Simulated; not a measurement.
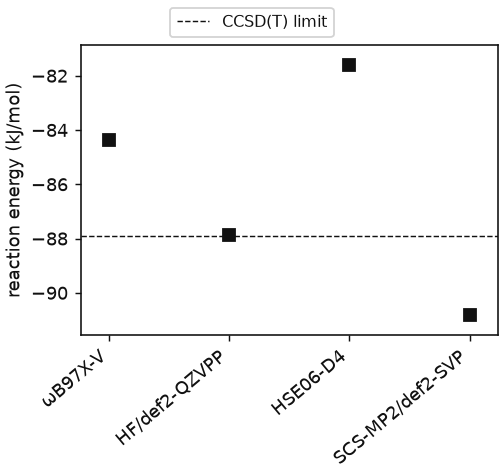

Electronic reaction energy of C₂H₇FSi (CC[SiH2]F) + CH₇GeN (C[NH][GeH3]) → CH₈FGeNSi (C[N]([GeH3])[SiH2]F) + C₂H₆ (CC) (SMILES in brackets) at several levels (functionals in def2-TZVPP unless a basis is named), isolated molecules at PBE0-D4 triple-zeta geometries, minima by their frequencies, no zero-point or thermal terms. The line is frozen-core CCSD(T) at the basis limit (MP2 extrapolated from triple and quadruple zeta, plus CCSD(T) less MP2 in a smaller set). The distance of SCS-MP2/def2-SVP to the limit includes basis error.

What range do the values span, the line included?

From −90.8 kJ/mol (SCS-MP2/def2-SVP) to −81.6 kJ/mol (HSE06-D4).

What do zero-point energy and temperature add?

Zero-point change 1.0 kJ/mol; at 298.15 K and 1 bar the CCSD(T) limit plus thermal terms gives an enthalpy of reaction of −86.1 and a free energy of −80.4 kJ/mol (harmonic PBE0-D4 modes, ideal gas).

Caveats: no scalar relativity up to krypton; outer-core shells are correlated without core-valence functions, which makes the correlated values less sure; one conformer of each flexible molecule.
